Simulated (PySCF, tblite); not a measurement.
# CH5BO: Lewis adducts

What do calculations give for the Lewis adducts of CH5BO (`BOC`)?

Computed with tblite 0.8.0 and PySCF 2.14.0 and routines of our own; the level stands in each step. Atoms count from 0.

### Step 1. The starting structure

8 atoms, charge 0, multiplicity 1; geometry from: start built from the parent or by distance geometry.

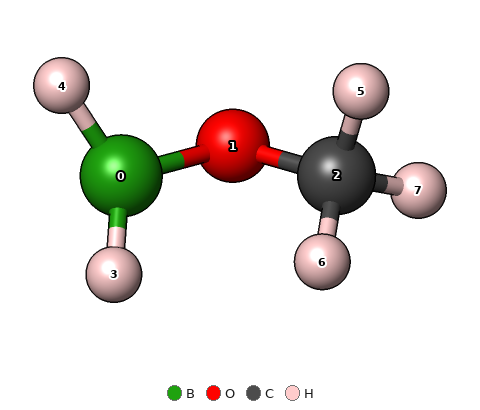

The starting geometry (boron green, oxygen red, carbon dark grey, hydrogen pink).

### Step 2. Relaxing the molecule with GFN2-xTB

The job: settings as JSON, then the geometry in Å.

```
{"job": {"kind": "relax", "xc": "GFN2-xTB", "basis": "xTB"}, "charge": 0, "multiplicity": 1}
B      1.266100    -0.249900     0.265500
O     -0.032500     0.007800     0.943500
C     -0.948200     0.136100    -0.050600
H      1.345500    -1.080100    -0.549100
H      2.052300     0.616400     0.415900
H     -0.946200     1.201800    -0.390100
H     -0.756700    -0.552200    -0.913100
H     -1.962200    -0.061000     0.384600
```

Command:

```console
> OMP_NUM_THREADS=1 python redox_run.py task.json out
```

The driver reads the jobs from task.json and runs them one after another.

The log of the run:

```text
step      E/eV     max force
  0    -271.60338    3.955
  1    -271.88800    1.683
  2    -271.94862    0.997
  3    -271.98138    0.752
  4    -272.09323    0.941
  5    -272.15935    1.036
  6    -272.30557    1.171
  7    -272.37336    1.013
  8    -272.47684    0.710
  9    -272.52970    0.820
 10    -272.60141    0.703
 11    -272.65309    0.685
 12    -272.67942    0.367
 13    -272.69023    0.389
 14    -272.70287    0.363
 15    -272.71283    0.178
 16    -272.71488    0.122
 17    -272.71602    0.073
 18    -272.71639    0.066
 19    -272.71672    0.046
 20    -272.71689    0.031
 21    -272.71698    0.028
 22    -272.71703    0.021
 23    -272.71707    0.019
 24    -272.71709    0.012
 25    -272.71711    0.013
 26    -272.71712    0.012
 27    -272.71713    0.012
 28    -272.71715    0.014
 29    -272.71718    0.016
 30    -272.71719    0.012
 31    -272.71721    0.012
 32    -272.71722    0.011
 33    -272.71723    0.012
 34    -272.71724    0.010
 35    -272.71725    0.006
```

Relaxation path: (not every step is listed)

```csv
step,energy from step 0 (eV),largest force (eV/Å)
0,0.0000,3.9549
1,-0.2846,1.6826
2,-0.3452,0.9969
3,-0.3780,0.7522
4,-0.4898,0.9414
5,-0.5560,1.0364
6,-0.7022,1.1708
7,-0.7700,1.0130
8,-0.8735,0.7101
10,-0.9980,0.7033
12,-1.0760,0.3671
14,-1.0995,0.3631
16,-1.1115,0.1219
18,-1.1130,0.0660
20,-1.1135,0.0312
22,-1.1137,0.0214
24,-1.1137,0.0124
26,-1.1137,0.0124
28,-1.1138,0.0145
30,-1.1138,0.0124
31,-1.1138,0.0122
32,-1.1138,0.0112
33,-1.1138,0.0122
34,-1.1139,0.0100
35,-1.1139,0.0064
```

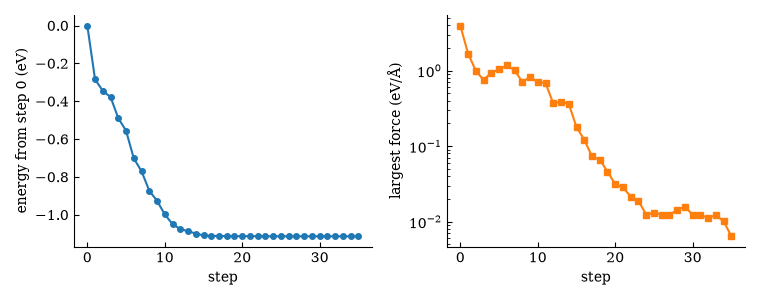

Energy and force, step by step.

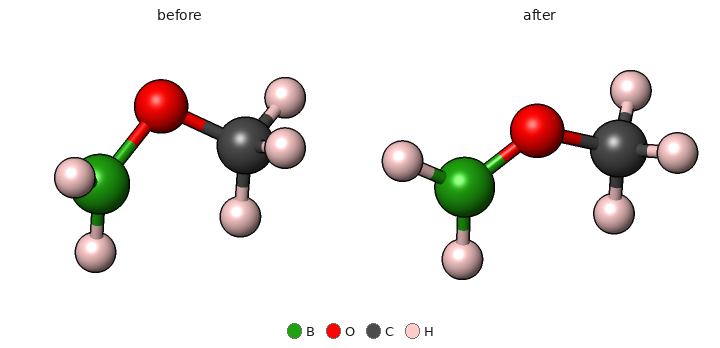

Before and after, at one scale.

Close pairs (by a distance rule), those that changed most:

```csv
bond,before (Å),after (Å),change (Å)
B0–O1,1.487,1.321,-0.167
O1–C2,1.358,1.405,+0.047
C2–H7,1.121,1.093,-0.028
C2–H6,1.120,1.094,-0.026
C2–H5,1.118,1.093,-0.026
B0–H3,1.166,1.183,+0.017
B0–H4,1.179,1.171,-0.008
```

The next job starts from the end point, and lists it.

### Step 3. Vibrational analysis with GFN2-xTB

The job: settings as JSON, then the geometry in Å.

```
{"job": {"kind": "ir", "xc": "GFN2-xTB", "basis": "xTB"}, "charge": 0, "multiplicity": 1}
B      1.323614    -0.158436     0.244197
O      0.172811     0.411934     0.550945
C     -1.041102     0.174825    -0.114667
H      1.428628    -0.938570    -0.638228
H      2.235911     0.159578     0.906359
H     -1.380938     1.108237    -0.570213
H     -0.936828    -0.589406    -0.889970
H     -1.783981    -0.149337     0.617926
```

The log of the run:

```text
mode    cm-1     km/mol
  1     130.7      1.25
  2     390.5      4.21
  3     478.4      0.65
  4     890.5    131.78
  5     917.5      3.95
  6     992.3     77.77
  7    1133.8      0.33
  8    1144.6     14.39
  9    1186.0     16.86
 10    1350.5    177.28
 11    1417.5     31.92
 12    1469.5      3.85
 13    1474.2     12.03
 14    2521.2    181.63
 15    2637.6    160.45
 16    2949.9     39.56
 17    2964.1     26.76
 18    2976.4     25.70
ZPE 161.646  H(298)-E 175.419  G(298)-E 95.436 kJ/mol  S 268.26 J/(mol K)
```

Which atoms move in the most intense modes:

```csv
cm⁻¹,km/mol,atoms
890,131.8,"H3 38 %, H4 34 %, B0 27 %"
992,77.8,"H3 27 %, O1 23 %, C2 17 %, B0 16 %"
1350,177.3,"B0 38 %, O1 30 %"
1418,31.9,"H6 24 %, H5 24 %, H7 24 %, O1 12 %"
2521,181.6,H3 92 %
2638,160.4,H4 91 %
2950,39.6,H6 91 %
2964,26.8,"H5 60 %, H7 31 %"
```

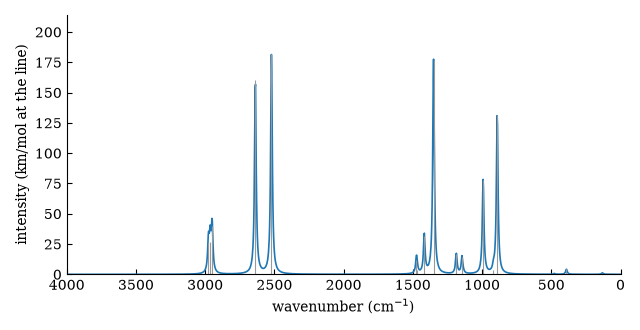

The infrared spectrum from these modes, unscaled. Lines are broadened to a width of 14 cm⁻¹ (Lorentzian).

### Step 4. Geometry optimisation at PBE0-D3(BJ)/ma-def2-SVP

The job, as its differences from that of step 3:

```diff
@@ -1,2 +1,2 @@
-{"job": {"kind": "ir", "xc": "GFN2-xTB", "basis": "xTB"}, "charge": 0, "multiplicity": 1}
+{"job": {"xc": "PBE0", "basis": "ma-def2-SVP", "d3": "d3bj", "grid": 1, "kind": "geom"}, "charge": 0, "multiplicity": 1}
 B      1.323614    -0.158436     0.244197
```

The log of the run:

```text
step   0  E = -140.93255420  max force = 0.016574
step   1  E = -140.93444298  max force = 0.002835
step   2  E = -140.93446306  max force = 0.000242
step   3  E = -140.93446646  max force = 0.000234
optimisation converged
```

It took 3.9 s on 1 thread of Arm Neoverse V2, shared host.

Relaxation path:

```csv
step,energy from step 0 (eV),largest force component (eV/Å)
0,0.0000,0.8523
1,-0.0514,0.1458
2,-0.0519,0.0124
3,-0.0520,0.0120
```

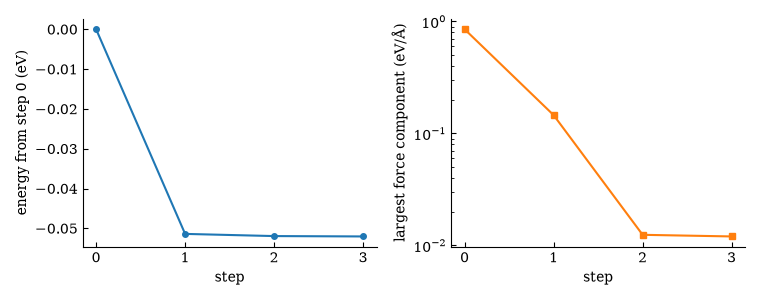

Energy and largest force along the relaxation.

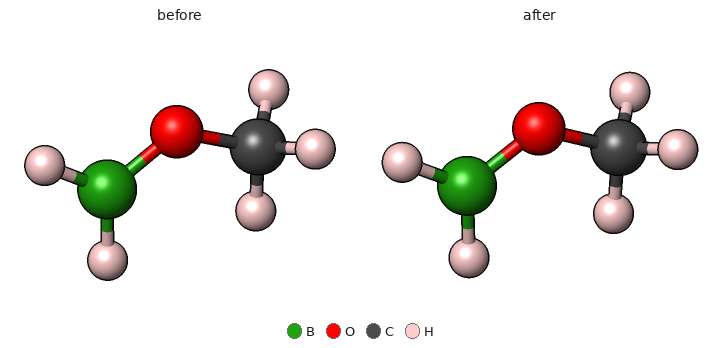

The geometry before (left) and after (right).

Close pairs (by a distance rule), those that changed most:

```csv
bond,before (Å),after (Å),change (Å)
B0–H4,1.171,1.208,+0.037
B0–H3,1.183,1.215,+0.033
B0–O1,1.321,1.340,+0.020
C2–H6,1.094,1.102,+0.009
C2–H7,1.093,1.100,+0.008
C2–H5,1.093,1.100,+0.008
O1–C2,1.405,1.408,+0.003
```

The final coordinates are the input of the step that follows.

```
                         at the end point                  value
  point group (found at 0.08 Å tolerance)                     Cs
rotational constants (GHz, main isotopes)  51.860, 10.277, 9.072
                        dipole moment (D)                   1.76
```

### Step 5. Harmonic vibrations (CH₅BO): PBE0-D3(BJ)/ma-def2-SVP

The job: settings as JSON, then the geometry in Å.

```
{"job": {"xc": "PBE0", "basis": "ma-def2-SVP", "d3": "d3bj", "grid": 2, "kind": "hessian"}, "charge": 0, "multiplicity": 1}
B      1.322338    -0.134485     0.282147
O      0.148415     0.447081     0.566080
C     -1.038984     0.166028    -0.135559
H      1.394741    -0.946440    -0.618822
H      2.274163     0.186333     0.953590
H     -1.413286     1.091877    -0.597560
H     -0.875143    -0.591979    -0.919068
H     -1.797526    -0.200319     0.572262
```

The log of the run:

```text
coarse grid: 6360 points
cycle   1  E = -140.8634148418  dE =  1.068e-01  |g| = 4.716e-01  |ddm| = 2.602e+00
cycle   2  E = -140.7834424516  dE =  7.997e-02  |g| = 8.019e-01  |ddm| = 1.026e+00
cycle   3  E = -140.9067077890  dE = -1.233e-01  |g| = 4.812e-02  |ddm| = 6.412e-01
cycle   4  E = -140.9072063091  dE = -4.985e-04  |g| = 1.155e-02  |ddm| = 5.912e-02
cycle   5  E = -140.9072405220  dE = -3.421e-05  |g| = 3.419e-03  |ddm| = 1.675e-02
cycle   6  E = -140.9072433110  dE = -2.789e-06  |g| = 7.620e-04  |ddm| = 3.765e-03
final grid: 60488 points
cycle   7  E = -140.9344527562  dE = -1.481e-05  |g| = 7.187e-03  |ddm| = 1.975e-02
cycle   8  E = -140.9344399577  dE =  1.280e-05  |g| = 1.115e-02  |ddm| = 1.177e-02
cycle   9  E = -140.9344628428  dE = -2.289e-05  |g| = 9.194e-04  |ddm| = 7.521e-03
cycle  10  E = -140.9344630563  dE = -2.135e-07  |g| = 1.180e-04  |ddm| = 9.204e-04
cycle  11  E = -140.9344630593  dE = -3.095e-09  |g| = 3.751e-05  |ddm| = 1.603e-04
cycle  12  E = -140.9344630597  dE = -3.847e-10  |g| = 7.078e-06  |ddm| = 4.760e-05
cycle  13  E = -140.9344630597  dE = -1.134e-11  |g| = 9.497e-07  |ddm| = 1.043e-05
converged SCF energy = -140.9344630597

mode    cm-1
  1     139.0
  2     388.7
  3     436.7
  4     954.1
  5    1025.7
  6    1030.6
  7    1179.5
  8    1184.8
  9    1224.4
 10    1402.2
 11    1468.1
 12    1470.0
 13    1491.9
 14    2543.2
 15    2656.9
 16    3045.3
 17    3147.9
 18    3158.7
ZPE 167.164  H(298)-E 180.870  G(298)-E 100.921 kJ/mol  S 268.15 J/(mol K)
```

Wall time 32 s (1 thread of Arm Neoverse V2, shared host); peak memory 1.1 GiB.

Zero-point energy 167.16 kJ/mol (xTB gave 161.65).

### Step 6. Optimising the geometry with GFN2-xTB

This step treats CH3−, `[CH3-]`.

The job: settings as JSON, then the geometry in Å.

```
{"job": {"kind": "relax", "xc": "GFN2-xTB", "basis": "xTB"}, "charge": -1, "multiplicity": 1}
C      0.027200     0.007900     0.267000
H      1.023800    -0.155000    -0.116000
H     -0.617000    -0.825100    -0.083400
H     -0.413600     0.981800    -0.113400
```

The log of the run:

```text
step      E/eV     max force
  0    -101.02231    2.180
  1    -101.10069    1.383
  2    -101.16277    0.484
  3    -101.17135    0.432
  4    -101.17814    0.217
  5    -101.18012    0.077
  6    -101.18028    0.037
  7    -101.18031    0.011
  8    -101.18032    0.006
```

Step by step:

```
step  energy from step 0 (eV)  largest force (eV/Å)
   0                   0.0000                2.1802
   1                  -0.0784                1.3834
   2                  -0.1405                0.4838
   3                  -0.1490                0.4321
   4                  -0.1558                0.2173
   5                  -0.1578                0.0771
   6                  -0.1580                0.0373
   7                  -0.1580                0.0106
   8                  -0.1580                0.0057
```

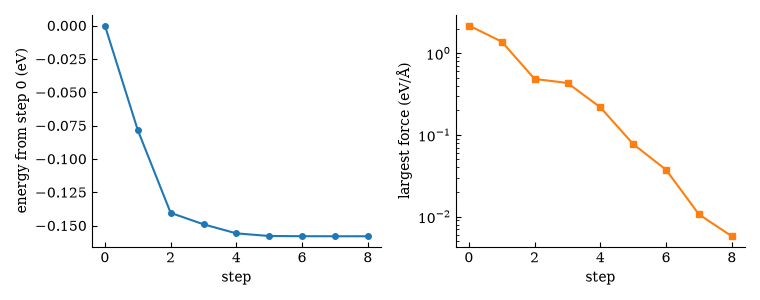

Energy and largest force along the relaxation.

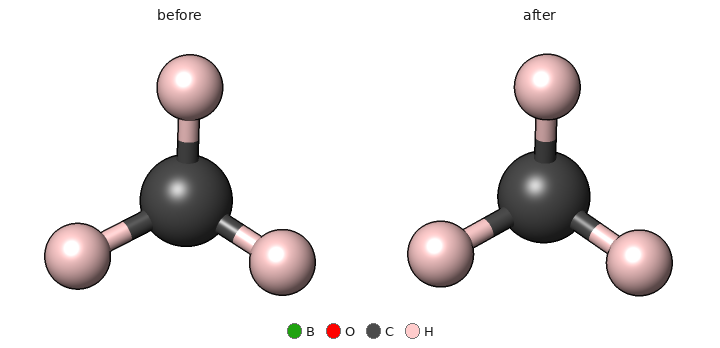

Before and after, at one scale.

Close pairs (by a distance rule), those that changed most:

```csv
bond,before (Å),after (Å),change (Å)
C0–H1,1.080,1.146,+0.066
C0–H2,1.110,1.146,+0.036
C0–H3,1.135,1.146,+0.011
```

The final coordinates are the input of the step that follows.

### Step 7. Infrared spectrum with GFN2-xTB

The job: settings as JSON, then the geometry in Å.

```
{"job": {"kind": "ir", "xc": "GFN2-xTB", "basis": "xTB"}, "charge": -1, "multiplicity": 1}
C      0.011892     0.008874     0.369951
H      1.020904    -0.134785    -0.154118
H     -0.622212    -0.813711    -0.114189
H     -0.390116     0.949167    -0.147352
```

The log of the run:

```text
mode    cm-1     km/mol
  1    1317.2     37.16
  2    1605.1     87.76
  3    1605.7     87.93
  4    2337.7   1009.11
  5    2337.9   1008.14
  6    2465.8     84.13
ZPE 69.799  H(298)-E 79.759  G(298)-E 22.021 kJ/mol  S 193.66 J/(mol K)
```

The strongest bands and the atoms that carry them (share of the mass-weighted mode):

| cm⁻¹ | km/mol | atoms |
| --- | --- | --- |
| 1317 | 37.2 | H3 27 %, H1 27 %, H2 27 %, C0 18 % |
| 1605 | 87.8 | H3 43 %, H1 39 %, H2 10 % |
| 1606 | 87.9 | H2 52 %, H1 23 %, H3 19 % |
| 2338 | 1009.1 | H1 56 %, H3 32 % |
| 2338 | 1008.1 | H2 57 %, H3 30 % |
| 2466 | 84.1 | H2 33 %, H3 33 %, H1 33 % |

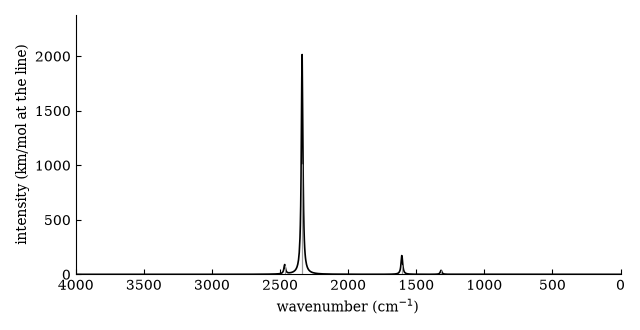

The infrared spectrum from these modes, unscaled. Lines are broadened to a width of 14 cm⁻¹ (Lorentzian).

### Step 8. Relaxing the molecule at PBE0-D3(BJ)/ma-def2-SVP

This step treats CH₃−, `[CH3-]`.

The job: settings as JSON, then the geometry in Å.

```
{"job": {"xc": "PBE0", "basis": "ma-def2-SVP", "d3": "d3bj", "grid": 1, "kind": "geom"}, "charge": -1, "multiplicity": 1}
C      0.011892     0.008874     0.369951
H      1.020904    -0.134785    -0.154118
H     -0.622212    -0.813711    -0.114189
H     -0.390116     0.949167    -0.147352
```

The log of the run:

```text
step   0  E = -39.74743337  max force = 0.028037
step   1  E = -39.74916749  max force = 0.012588
step   2  E = -39.74984340  max force = 0.004547
step   3  E = -39.74999671  max force = 0.002088
step   4  E = -39.75001481  max force = 0.000865
step   5  E = -39.75001674  max force = 0.000125
optimisation converged
```

Run time: 0.84 s. Hardware: 1 thread of Arm Neoverse V2, shared host.

Along the way:

| step | energy from step 0 (eV) | largest force component (eV/Å) |
| --- | --- | --- |
| 0 | 0.0000 | 1.4417 |
| 1 | -0.0472 | 0.6473 |
| 2 | -0.0656 | 0.2338 |
| 3 | -0.0698 | 0.1074 |
| 4 | -0.0702 | 0.0445 |
| 5 | -0.0703 | 0.0064 |

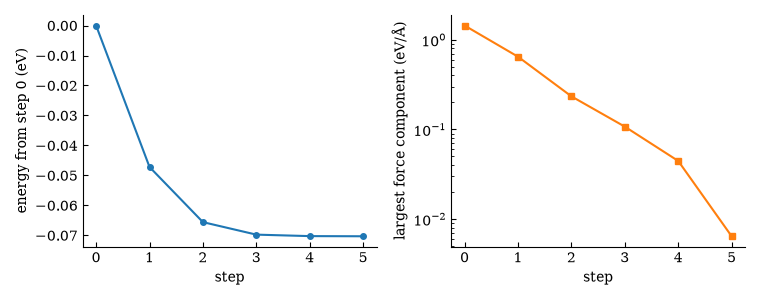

Energy and force, step by step.

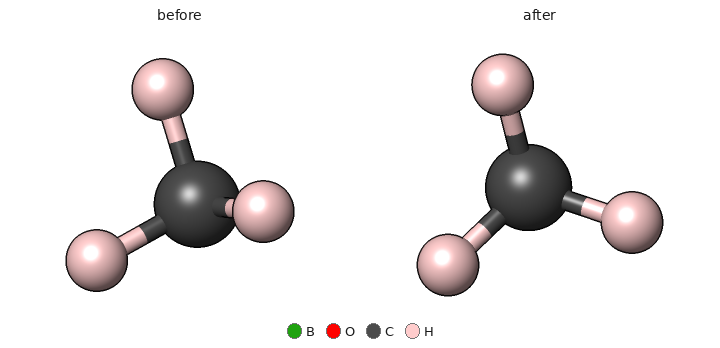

The geometry before (left) and after (right).

Close pairs (by a distance rule), those that changed most:

```
 bond  before (Å)  after (Å)  change (Å)
C0–H3       1.146      1.112      -0.034
C0–H1       1.146      1.112      -0.034
C0–H2       1.146      1.112      -0.034
```

The end geometry stands in the next job.

| at the end point | value |
| --- | --- |
| point group (found at 0.08 Å tolerance) | C3v |
| rotational constants (GHz, main isotopes) | 252.2, 251.9, 153.6 |

### Step 9. Harmonic vibrations (CH₃−): PBE0-D3(BJ)/ma-def2-SVP

The job: settings as JSON, then the geometry in Å.

```
{"job": {"xc": "PBE0", "basis": "ma-def2-SVP", "d3": "d3bj", "grid": 2, "kind": "hessian"}, "charge": -1, "multiplicity": 1}
C      0.132473    -0.101303     0.226832
H      0.872309    -0.010293    -0.598983
H     -0.683927    -0.781647    -0.101811
H     -0.300412     0.903247     0.428426
```

The log of the run:

```text
coarse grid: 2952 points
cycle   1  E = -39.6300159386  dE = -1.044e-01  |g| = 5.493e-01  |ddm| = 1.601e+00
cycle   2  E = -39.3359456765  dE =  2.941e-01  |g| = 1.016e+00  |ddm| = 2.922e+00
cycle   3  E = -39.7426731596  dE = -4.067e-01  |g| = 4.022e-02  |ddm| = 2.512e+00
cycle   4  E = -39.7435272893  dE = -8.541e-04  |g| = 8.000e-03  |ddm| = 1.727e-01
cycle   5  E = -39.7435428731  dE = -1.558e-05  |g| = 2.680e-03  |ddm| = 1.109e-02
cycle   6  E = -39.7435450008  dE = -2.128e-06  |g| = 7.346e-04  |ddm| = 3.839e-03
final grid: 27328 points
cycle   7  E = -39.7500081730  dE = -2.566e-06  |g| = 3.184e-03  |ddm| = 9.447e-03
cycle   8  E = -39.7500023860  dE =  5.787e-06  |g| = 5.374e-03  |ddm| = 8.905e-03
cycle   9  E = -39.7500113056  dE = -8.920e-06  |g| = 5.188e-05  |ddm| = 5.908e-03
cycle  10  E = -39.7500113081  dE = -2.477e-09  |g| = 1.952e-05  |ddm| = 2.224e-04
cycle  11  E = -39.7500113084  dE = -2.870e-10  |g| = 3.877e-06  |ddm| = 9.113e-05
cycle  12  E = -39.7500113084  dE = -1.455e-11  |g| = 8.003e-07  |ddm| = 1.861e-05
converged SCF energy = -39.7500113084

mode    cm-1
  1     792.4
  2    1402.7
  3    1403.3
  4    2930.6
  5    3040.5
  6    3042.0
ZPE 75.434  H(298)-E 85.600  G(298)-E 27.813 kJ/mol  S 193.82 J/(mol K)
```

It took 1.9 s on 1 thread of Arm Neoverse V2, shared host.

Zero-point energy 75.43 kJ/mol (xTB gave 69.80).

### Step 10. Single point (CH5BO): wB97X-D3(BJ)/ma-def2-TZVP

Geometry: PBE0-D3(BJ)/ma-def2-SVP.

The job: settings as JSON, then the geometry in Å.

```
{"job": {"kind": "sp", "xc": "wB97X", "basis": "ma-def2-TZVP", "d3": "d3bj", "grid": 2}, "charge": 0, "multiplicity": 1}
B      1.322338    -0.134485     0.282147
O      0.148415     0.447081     0.566080
C     -1.038984     0.166028    -0.135559
H      1.394741    -0.946440    -0.618822
H      2.274163     0.186333     0.953590
H     -1.413286     1.091877    -0.597560
H     -0.875143    -0.591979    -0.919068
H     -1.797526    -0.200319     0.572262
```

The log of the run:

```text
coarse grid: 6360 points
cycle   1  E = -141.2631022704  dE =  1.944e-01  |g| = 5.497e-01  |ddm| = 1.766e+00
cycle   2  E = -141.2552351001  dE =  7.867e-03  |g| = 6.382e-01  |ddm| = 6.048e-01
cycle   3  E = -141.3214639617  dE = -6.623e-02  |g| = 3.503e-02  |ddm| = 3.024e-01
cycle   4  E = -141.3218101365  dE = -3.462e-04  |g| = 1.452e-02  |ddm| = 4.099e-02
cycle   5  E = -141.3218631300  dE = -5.299e-05  |g| = 3.627e-03  |ddm| = 1.255e-02
cycle   6  E = -141.3218671269  dE = -3.997e-06  |g| = 6.818e-04  |ddm| = 3.909e-03
final grid: 60488 points
cycle   7  E = -141.3195460363  dE = -3.316e-05  |g| = 4.822e-03  |ddm| = 3.530e-02
cycle   8  E = -141.3195455310  dE =  5.052e-07  |g| = 5.273e-03  |ddm| = 4.690e-03
cycle   9  E = -141.3195497860  dE = -4.255e-06  |g| = 3.138e-04  |ddm| = 2.297e-03
cycle  10  E = -141.3195498094  dE = -2.337e-08  |g| = 1.278e-04  |ddm| = 3.947e-04
cycle  11  E = -141.3195498138  dE = -4.389e-09  |g| = 3.318e-05  |ddm| = 1.566e-04
converged SCF energy = -141.3195498138
```

Wall time 1.9 s (1 thread of Arm Neoverse V2, shared host).

(Continued in part 2 of 4.)
